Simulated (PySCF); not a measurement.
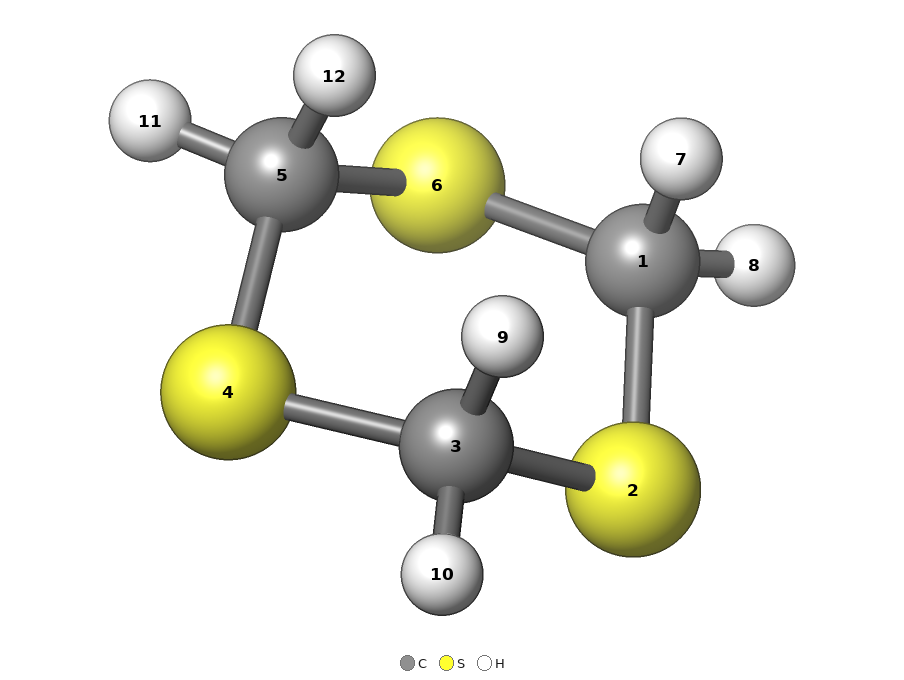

Computed geometry: PBE0-D3(BJ)/def2-SVP optimisation. No frequency run is at hand to confirm it as a minimum.

How are the neighbours of atom 1 arranged?

C1 has 4 neighbours (S2 at 1.81, S6 at 1.81, H7 at 1.10, H8 at 1.10 Å); the arrangement is tetrahedral.

Describe the coordination of atom 2.

S2 has 2 neighbours (C1 at 1.81, C3 at 1.81 Å); the arrangement is bent.

What is the dihedral angle C1–S2–C3–S4?

65° in size, that is gauche.

Time and hardware: the PBE0-D3(BJ)/def2-SVP geometry optimisation behind this (12 atoms in its input) needed 39 s on one thread (processor not recorded).
